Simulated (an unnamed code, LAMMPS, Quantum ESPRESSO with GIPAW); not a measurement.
# Melt-quench, DFT and GIPAW on a model yttrium aluminosilicate glass, part 3 of 3

LAMMPS, the unnamed code and Quantum ESPRESSO with GIPAW; PBE.

So far. Step 3 (Field gradients): The largest coupling is 12.3 MHz, on Al13 (Al[4]).

## 5. Shieldings

Level of this step: DFT, PBE, plane-wave PAW (pslibrary 1.0.0 recipes), scalar-relativistic, GIPAW shieldings (Quantum ESPRESSO with GIPAW).

Linear response to a magnetic field of long wavelength gives the induced current, and from it the shielding tensor of every atom at once.

File nmr.in:

```
&inputgipaw
  job = 'nmr'
  prefix = 'x'
  tmp_dir = './tmp/'
  restart_mode = 'from_scratch'
  verbosity = 'low'
  q_gipaw = 0.01
  spline_ps = .true.
  conv_threshold = 1.0d-12
  use_nmr_macroscopic_shape = .true.
  pawproj(1) = .true.
  pawproj(2) = .true.
  pawproj(3) = .true.
  pawproj(4) = .true.
/
```

Run with:

```
mpirun -np 4 gipaw.x -in nmr.in > nmr.out
```

Output:

```text
[banner, memory and clock lines left out]
[a note of our patched build left out]

     Parallelizing q-star over 1 images

     IMPORTANT: XC functional enforced from input :
     Exchange-correlation= PBE
                           (   1   4   3   4   0   0   0)
     Any further DFT definition will be discarded
     Please, verify this is what you really want

     Check: negative core charge=   -0.000003
[...]
projs nearly linearly dependent: l=0  n1,n2= 1, 2  s=  0.99281436
[...]
alpha_pv=     80.9210 eV

     spline_ps is .false., expect some extrapolation errors

     q-space interpolation up to    60.00 Rydberg

     GIPAW job: nmr
     NMR macroscopic correction: yes
             0.6667          0.0000          0.0000
             0.0000          0.6667          0.0000
             0.0000          0.0000          0.6667
[...]
Computing the magnetic susceptibility     isolve=0    ethr=  0.1000E-11
     Starting from scratch
     k-point #    1 of     1      pool #  1

     End of magnetic susceptibility calculation

     f-sum rule (1st term):
          -234.8507          0.1317          0.1897
             0.1305       -234.8879          0.1533
             0.1964          0.1516       -234.8484

     f-sum rule (2nd term):
            -4.5425         -0.0173         -0.0182
            -0.0172         -4.5493         -0.0018
            -0.0183         -0.0022         -4.5204

     f-sum rule (should be  -239.4548):
          -239.3932          0.1144          0.1714
             0.1133       -239.4372          0.1514
             0.1781          0.1494       -239.3687

[... susceptibilities left out ...]
     Contributions to the NMR chemical shifts: -------------------------------

     Macroscopic shape contribution in ppm:                    6.88
             6.8672          0.0350          0.1416
             0.0176          6.8167          0.0929
             0.1347          0.0845          6.9522

     Core contribution in ppm:

     Atom  1  Si  pos: (  0.072705  0.536116  0.086620)  core sigma:         837.79
     Atom  2  Si  pos: (  0.020034  0.555875  0.732047)  core sigma:         837.79
     Atom  3  Si  pos: (  0.832647 -0.003229  0.116732)  core sigma:         837.79
     Atom  4  Si  pos: (  0.469711  0.818973  0.701847)  core sigma:         837.79
     Atom  5  Si  pos: (  0.870765  0.071897  0.742373)  core sigma:         837.79
     Atom  6  Si  pos: (  1.015589  0.817756  0.524455)  core sigma:         837.79
     Atom  7  Si  pos: (  0.784974  0.347719  0.225130)  core sigma:         837.79
     Atom  8  Y   pos: (  0.149231  0.926857  0.937709)  core sigma:        3554.39
     Atom  9  Y   pos: (  0.683186  0.597090  0.509992)  core sigma:        3554.39
     Atom 10  Y   pos: (  0.676208  0.640635  1.007214)  core sigma:        3554.39
     Atom 11  Y   pos: (  0.519525  0.156622  0.933033)  core sigma:        3554.39
     Atom 12  Al  pos: (  0.096791  0.372420  0.405033)  core sigma:         766.76
     Atom 13  Al  pos: (  0.199917  0.036195  0.280927)  core sigma:         766.76
     Atom 14  Al  pos: (  0.238403  0.145571  0.638618)  core sigma:         766.76
     Atom 15  Al  pos: (  0.355602  0.465212  0.820943)  core sigma:         766.76
     Atom 16  O   pos: (  0.920595  0.667548  0.446613)  core sigma:         271.07
     Atom 17  O   pos: (  0.501918  0.439977 -0.029364)  core sigma:         271.07
     Atom 18  O   pos: (  0.887223  0.958626  0.581214)  core sigma:         271.07
     Atom 19  O   pos: (  0.644673  0.474903  0.272391)  core sigma:         271.07
     Atom 20  O   pos: (  0.328831  0.962324  0.717862)  core sigma:         271.07
[...]
Atom 41  O   pos: (  0.554034  0.843771  0.879007)  core sigma:         271.07

     Bare contribution in ppm:

     Atom  1  Si  pos: (  0.072705  0.536116  0.086620)  bare sigma:         -26.33
[...]
Atom 17  O   pos: (  0.501918  0.439977 -0.029364)  Total sigma:          -0.74
[...]
O      17    anisotropy:    242.17    eta:    0.6359
[...]
Atom 18  O   pos: (  0.887223  0.958626  0.581214)  Total sigma:         176.76
[...]
O      18    anisotropy:     45.76    eta:    0.6257
[...]
Atom 19  O   pos: (  0.644673  0.474903  0.272391)  Total sigma:          77.56
[...]
O      19    anisotropy:    153.36    eta:    0.5351
[...]
Atom 20  O   pos: (  0.328831  0.962324  0.717862)  Total sigma:         140.40
[...]
O      20    anisotropy:     39.32    eta:    0.6907
[...]
Atom 21  O   pos: (  0.175264  0.455352  0.227695)  Total sigma:         221.52
[...]
O      21    anisotropy:     57.18    eta:    0.5023
[...]
Atom 22  O   pos: (  0.415319  0.625165  0.698090)  Total sigma:         175.08
[...]
O      22    anisotropy:    -37.65    eta:    0.8960
[...]
Atom 23  O   pos: (  0.716373  0.183434  0.754705)  Total sigma:          92.86
[...]
O      23    anisotropy:    163.53    eta:    0.2195
[...]
Atom 24  O   pos: (  0.367869  0.272015  0.743133)  Total sigma:         135.77
[...]
O      24    anisotropy:    100.37    eta:    0.9666
[...]
Atom 25  O   pos: (  0.167892  0.881198  0.422712)  Total sigma:         198.26
[...]
O      25    anisotropy:     46.47    eta:    0.3362
[...]
Atom 26  O   pos: (  0.731934  0.845088  0.174437)  Total sigma:          89.07
[...]
O      26    anisotropy:    130.99    eta:    0.0589
[...]
Atom 27  O   pos: (  0.577524  0.826838  0.541846)  Total sigma:          -0.51
[...]
O      27    anisotropy:    286.19    eta:    0.2078
[...]
Atom 28  O   pos: (  0.888705  0.452634  0.084258)  Total sigma:         164.81
[...]
O      28    anisotropy:     20.65    eta:    0.9660
[...]
Atom 29  O   pos: (  0.060871  0.134218  0.761345)  Total sigma:         138.04
[...]
O      29    anisotropy:    -66.35    eta:    0.3112
[...]
Atom 30  O   pos: (  0.013855  0.045681  0.172169)  Total sigma:         172.10
[...]
O      30    anisotropy:     26.39    eta:    0.8273
[...]
Atom 31  O   pos: (  0.868747 -0.036143  0.917214)  Total sigma:         148.33
[...]
O      31    anisotropy:    -29.10    eta:    0.5928
[...]
Atom 32  O   pos: (  0.140908  0.492697  0.895115)  Total sigma:         173.63
[...]
O      32    anisotropy:     40.87    eta:    0.9575
[...]
Atom 33  O   pos: (  0.065221  0.726516  0.074918)  Total sigma:          71.97
[...]
O      33    anisotropy:    164.14    eta:    0.3690
[...]
Atom 34  O   pos: (  0.827119  0.559938  0.764703)  Total sigma:         118.12
[...]
O      34    anisotropy:     45.51    eta:    0.3422
[...]
Atom 35  O   pos: (  0.896006  0.310349  0.378510)  Total sigma:         200.69
[...]
O      35    anisotropy:     38.03    eta:    0.1090
[...]
Atom 36  O   pos: (  0.726316  0.174642  0.133707)  Total sigma:         168.30
[...]
O      36    anisotropy:    -48.76    eta:    0.4815
[...]
Atom 37  O   pos: (  0.322765  1.041898  0.104159)  Total sigma:          21.06
[...]
O      37    anisotropy:    150.47    eta:    0.7835
[...]
Atom 38  O   pos: (  0.108452  0.440588  0.603109)  Total sigma:         188.97
[...]
O      38    anisotropy:     50.27    eta:    0.6904
[...]
Atom 39  O   pos: (  0.081953  0.745409  0.706419)  Total sigma:         155.01
[...]
O      39    anisotropy:    -38.31    eta:    0.8754
[...]
Atom 40  O   pos: (  0.219224  0.193474  0.430080)  Total sigma:         232.94
[...]
O      40    anisotropy:    -42.83    eta:    0.6166
[...]
Atom 41  O   pos: (  0.554034  0.843771  0.879007)  Total sigma:          49.17
[...]
O      41    anisotropy:    169.36    eta:    0.7996
[...]
```

Hardware: 4 MPI ranks of Intel Xeon Platinum 8488C (Sapphire Rapids), shared host.

This build of gipaw.x prints that it isn't audited and that its numbers are no references by themselves.

The f-sum rule, a check on cutoff and mesh, is missed by at most 0.086 electrons on its diagonal, or 0.002 an atom. Its off-diagonal terms don't vanish on a single k-point.

## 6. NMR parameters atom by atom

To read the numbers as a spectroscopist would, each atom is sorted by its first and second neighbours.

Shifts follow from reference lines fitted to measured solids with this functional and these files. 29Si: δ = (307.4 − σ) / 1.249, zero at TMS, fitted to 10 measured sites in Al2Si2O5(OH)4, Al2SiO5, BaSiO3, Li2Si2O5, LiAlSi2O6, Mg3Si4O10(OH)2, SiO2, SrLi2SiO4 and Zn4Si2O7(OH)2·H2O, with a scatter of 1.5 ppm (standard error over the points kept); 27Al: δ = (560.1 − σ) / 0.902, zero at aqueous Al3+, fitted to 7 measured sites in Al2O3, Al2PO4(OH)3, Al2SiO5, AlOOH, AlPO4 and Na2Al2B2O7, with a scatter of 4.1 ppm (standard error over the points kept). Those crystals were relaxed in atoms and cell by the unnamed code on the PAW set used for this model (soft_2). The σ that goes into the lines is σ_iso plus the shape term of a spherical sample, 6.9 ppm here. The silicon line rests on four-coordinate oxides alone.

The shape term of the log (6.88 ppm) is taken off the shieldings. Neighbours count within bond cut-offs, each next neighbour once, also across a shared edge; Qn counts bridges to any network cation, and angles are those at anions between two network cations; modifiers count anions within a fixed reach (Li 2.6, Na and Ca 3.0, Sr 3.2, Ba 3.4, K 3.45 Å to O), and bonds to H stay out of an anion's mean; (×n) marks like atoms. Qn is a tetrahedron with n bridging anions; a number in brackets is a coordination number. C_Q is for 27Al and 17O.

| atom | surroundings | further | mean bond (Å) | bridge angle (°) | σ_iso (ppm) | span (ppm) | δ_iso (ppm) | C_Q (MHz) | η_Q |
| --- | --- | --- | --- | --- | --- | --- | --- | --- | --- |
| Si1 | Q3 | next 2 Al, 2 Si (an anion bridges three) | 1.645 | 129 | 413.6 | 135.2 | -90.6 | - | - |
| Si2 | Q3 | next 2 Al, 2 Si (an anion bridges three) | 1.667 | 126 | 406.3 | 137.3 | -84.7 | - | - |
| Si3 | Q3 | next 1 Al, 2 Si | 1.660 | 141 | 416.8 | 170.8 | -93.1 | - | - |
| Si4 | Q2 | next 2 Al | 1.647 | 146 | 404.8 | 94.6 | -83.5 | - | - |
| Si5 | Q3 | next 1 Al, 2 Si | 1.650 | 137 | 414.2 | 152.8 | -91.0 | - | - |
| Si6 | Q3 | next 1 Al, 2 Si | 1.646 | 126 | 408.4 | 104.7 | -86.4 | - | - |
| Si7 | Q3 | next 1 Al, 2 Si | 1.653 | 129 | 406.8 | 89.1 | -85.1 | - | - |
| Y8 | Y[7] | - | 2.344 | - | 2355.1 | 347.5 | - | - | - |
| Y9 | Y[5] | - | 2.330 | - | 2401.4 | 545.9 | - | - | - |
| Y10 | Y[6] | - | 2.369 | - | 2435.8 | 393.4 | - | - | - |
| Y11 | Y[7] | - | 2.445 | - | 2462.7 | 385.7 | - | - | - |
| Al12 | Al[4] | next 2 Al, 3 Si (an anion bridges three) | 1.765 | 131 | 494.2 | 47.7 | 65.4 | -8.90 | 0.82 |
| Al13 | Al[4] | next 2 Al, 2 Si (an anion bridges three) | 1.787 | 147 | 496.8 | 78.8 | 62.6 | -12.26 | 0.63 |
| Al14 | Al[4] | next 3 Al, 2 Si (an anion bridges three) | 1.783 | 141 | 499.3 | 64.6 | 59.8 | 9.08 | 0.62 |
| Al15 | Al[4] | next 1 Al, 3 Si (an anion bridges three) | 1.782 | 139 | 492.8 | 36.3 | 67.0 | 9.89 | 0.73 |
| O16 | non-bridging Si-O | near 1 Y | 1.610 | - | 36.2 | - | - | -3.03 | 0.10 |
| O17 | non-bridging Al-O | near 2 Y | 1.750 | - | -7.6 | - | - | 2.12 | 0.65 |
| O18 | bridging Si-O-Si | - | 1.646 | 134 | 169.9 | - | - | -6.03 | 0.27 |
| O19 | non-bridging Si-O | near 2 Y | 1.620 | - | 70.7 | - | - | -3.31 | 0.66 |
| O20 | bridging Al-O-Si | near 2 Y | 1.746 | 149 | 133.5 | - | - | -4.09 | 0.53 |
| O21 | bridging Al-O-Si | - | 1.673 | 126 | 214.6 | - | - | -4.13 | 0.37 |
| O22 | bridging Al-O-Si | near 1 Y | 1.708 | 143 | 168.2 | - | - | -3.79 | 0.82 |
| O23 | non-bridging Si-O | near 1 Y | 1.584 | - | 86.0 | - | - | -3.32 | 0.34 |
| O24 | bridging Al-O-Al | near 1 Y | 1.733 | 135 | 128.9 | - | - | -1.69 | 0.69 |
| O25 | bridging Al-O-Si | - | 1.686 | 135 | 191.4 | - | - | -4.86 | 0.15 |
| O26 | non-bridging Si-O | near 1 Y | 1.585 | - | 82.2 | - | - | -4.00 | 0.12 |
| O27 | non-bridging Si-O | near 1 Y | 1.603 | - | -7.4 | - | - | -3.03 | 0.61 |
| O28 | bridging Si-O-Si | near 1 Y | 1.685 | 132 | 157.9 | - | - | -5.27 | 0.50 |
| O29 | bridging Al-O-Si | near 1 Y | 1.731 | 138 | 131.2 | - | - | -3.89 | 0.45 |
| O30 | bridging Al-O-Si | near 1 Y | 1.707 | 158 | 165.2 | - | - | -4.54 | 0.32 |
| O31 | bridging Si-O-Si | near 1 Y | 1.705 | 138 | 141.5 | - | - | -5.29 | 0.47 |
| O32 | O on 3 (AlSiSi) | - | 1.796 | - | 166.7 | - | - | 5.88 | 0.31 |
| O33 | non-bridging Si-O | near 1 Y | 1.584 | - | 65.1 | - | - | -3.05 | 0.70 |
| O34 | non-bridging Si-O | near 2 Y | 1.624 | - | 111.2 | - | - | -4.05 | 0.95 |
| O35 | bridging Al-O-Si | - | 1.680 | 126 | 193.8 | - | - | -3.64 | 0.55 |
| O36 | bridging Si-O-Si | near 1 Y | 1.711 | 128 | 161.4 | - | - | -5.70 | 0.63 |
| O37 | non-bridging Al-O | near 2 Y | 1.787 | - | 14.2 | - | - | -2.74 | 0.42 |
| O38 | bridging Al-O-Si | - | 1.677 | 143 | 182.1 | - | - | -4.69 | 0.20 |
| O39 | bridging Si-O-Si | near 1 Y | 1.692 | 110 | 148.1 | - | - | 4.99 | 0.70 |
| O40 | O on 3 (AlAlAl) | - | 1.800 | - | 226.1 | - | - | 3.28 | 0.39 |
| O41 | non-bridging Si-O | near 2 Y | 1.641 | - | 42.3 | - | - | -2.18 | 0.56 |

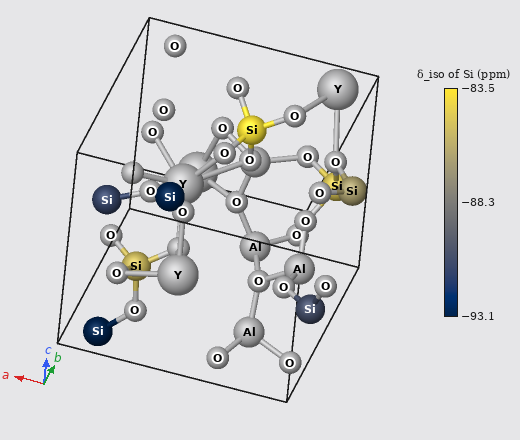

The Si atoms coloured by δ_iso. Bonds to atoms that aren't drawn are left out. Some periodic images of atoms are drawn too.

Gathered by surroundings (P_Q = |C_Q| (1 + η²/3)^½):

| nucleus | surroundings | atoms | scale | mean (ppm) | range (ppm) | mean P_Q (MHz) |
| --- | --- | --- | --- | --- | --- | --- |
| 29Si | Q2 | 1 | δ_iso | -83.5 | - | - |
| 29Si | Q3 | 6 | δ_iso | -88.5 | -93.1 to -84.7 | - |
| 27Al | Al[4] | 4 | δ_iso | 63.7 | 59.8 to 67.0 | 10.82 |
| 17O | non-bridging Al-O | 2 | σ_iso | 3.3 | -7.6 to 14.2 | 2.54 |
| 17O | non-bridging Si-O | 8 | σ_iso | 60.8 | -7.4 to 111.2 | 3.42 |
| 17O | bridging Al-O-Al | 1 | σ_iso | 128.9 | - | 1.82 |
| 17O | bridging Si-O-Si | 5 | σ_iso | 155.8 | 141.5 to 169.9 | 5.70 |
| 17O | O on 3 (AlSiSi) | 1 | σ_iso | 166.7 | - | 5.97 |
| 17O | bridging Al-O-Si | 8 | σ_iso | 172.5 | 131.2 to 214.6 | 4.34 |
| 17O | O on 3 (AlAlAl) | 1 | σ_iso | 226.1 | - | 3.36 |
| 89Y | Y[5] | 1 | σ_iso | 2401.4 | - | - |
| 89Y | Y[7] | 2 | σ_iso | 2408.9 | 2355.1 to 2462.7 | - |
| 89Y | Y[6] | 1 | σ_iso | 2435.8 | - | - |

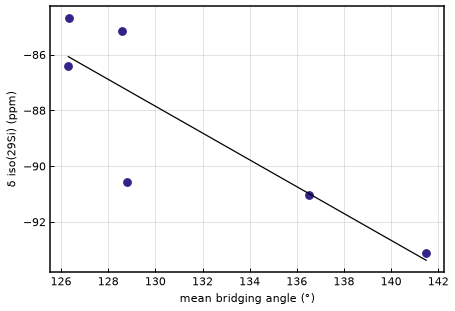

δ_iso of the Q3 sites against their mean bridging angle, with a straight-line fit.

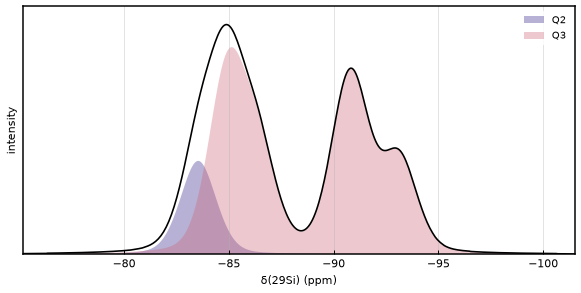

Simulated spectrum: 29Si MAS at 15 kHz, 7.05 T (59.7 MHz), lines broadened by 2 ppm; rigid lattice, with dipolar and J couplings left out. Well-separated maxima, weaker and overlapping ones left out (ppm: height): -84.9: 1.00, -90.8: 0.81.

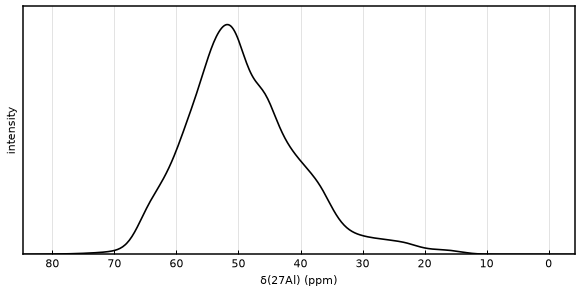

Simulated spectrum: 27Al fast MAS, 20 T (222.1 MHz), central transition to second order, lines broadened by 4 ppm; rigid lattice, with dipolar and J couplings and satellite transitions left out. Well-separated maxima, weaker and overlapping ones left out (ppm: height): 51.9: 1.00.

## 7. What came out

```
non-bridging anions per network cation : 0.91
29Si in Q2                             : 1 atom, mean δ_iso -83.5 ppm
29Si in Q3                             : 6 atoms, mean δ_iso -88.5 ppm
27Al, Al with 4 neighbours             : 4 atoms, mean δ_iso 63.7 ppm, mean P_Q 10.82 MHz
17O, non-bridging Al-O                 : 2 atoms, mean σ_iso 3.3 ppm, mean P_Q 2.54 MHz
17O, non-bridging Si-O                 : 8 atoms, mean σ_iso 60.8 ppm, mean P_Q 3.42 MHz
17O, bridging Al-O-Al                  : 1 atom, mean σ_iso 128.9 ppm, mean P_Q 1.82 MHz
17O, bridging Si-O-Si                  : 5 atoms, mean σ_iso 155.8 ppm, mean P_Q 5.70 MHz
17O, O on 3 (AlSiSi)                   : 1 atom, mean σ_iso 166.7 ppm, mean P_Q 5.97 MHz
17O, bridging Al-O-Si                  : 8 atoms, mean σ_iso 172.5 ppm, mean P_Q 4.34 MHz
17O, O on 3 (AlAlAl)                   : 1 atom, mean σ_iso 226.1 ppm, mean P_Q 3.36 MHz
89Y, Y with 5 neighbours               : 1 atom, mean σ_iso 2401.4 ppm
89Y, Y with 7 neighbours               : 2 atoms, mean σ_iso 2408.9 ppm
89Y, Y with 6 neighbours               : 1 atom, mean σ_iso 2435.8 ppm
```

In words: The 41 atoms fall into 13 classes of surroundings; 29Si covers δ_iso -93.1 to -83.5 ppm over Q2 and Q3. The mean 29Si shift falls with the number of bridging anions, by 5 ppm per bridge from Q2 to Q3, the order on which Qn assignments rest, though the sites also differ in their next neighbours, which move the shift too. Non-bridging oxygens have smaller couplings than bridging ones (mean P_Q 3.2 against 4.6 MHz), as their bonds to the modifiers are more ionic. Al-O-Si bridges have a mean P_Q of 4.3 MHz and Si-O-Si bridges 5.7 MHz, the drop that parts them in ¹⁷O MQMAS. Over the 6 sites of class Q3, δ_iso falls with the mean bridging angle, by 0.48 ppm for each degree (correlation -0.85; few points, so a rough guide). The cell grew by 5.9 % in volume. The shares of structural units belong to this one small cell, cooled at 100 K/ps, and are not those of a real glass; strain and the lack of motion tend to raise C_Q of tetrahedral and modifier sites. The swapped cations sit on sites inherited from the quenched model, so the network has not adjusted to them beyond a local relaxation. Non-bridging oxygen on aluminium is rare in real glasses unless modifiers are in large excess, and a fast quench makes more of it. The cell's shape was held, which leaves principal stresses that differ by up to 5.6 GPa. In tests on four oxide crystals this set-up gave field gradients 4 to 9 % above those of a second PAW code at oxygen, and 6 % below at Al in corundum. Semilocal functionals place the empty d states of Y too low, which deshields neighbouring O and F too much. The response used a single k-point, (¼, ¼, ¼). In tests on three oxide cells of about 25 atoms that left errors of 1 to 3.5 ppm on Si and Al, under 1 ppm on B, Li and H and 5 to 12 ppm on O (r.m.s., against a shifted 2×2×2 mesh); other nuclei were not tested. Spans missed by up to 10 ppm on Si and Al and by tens of ppm on O, so none are given for anions.

[Banner, clock, file and message-heading lines were taken out of the pw.x and gipaw.x logs.]

[Logs are printed without paths, hosts, clocks, repeated set-up lines and the standing remarks that a program may print on its own settings, such as how far it seeks lower states.]

[Hosts, paths, dates, database ids (printed as entryN), source tags and the programs' standing remarks are cut or masked in the printed files.]

[Where a shifted k mesh is named, it is that of the shielding runs; field gradients and relaxations by the unnamed code can have run on the unshifted mesh.]

[This study's Quantum ESPRESSO runs used a patched development version (8.0dev).]
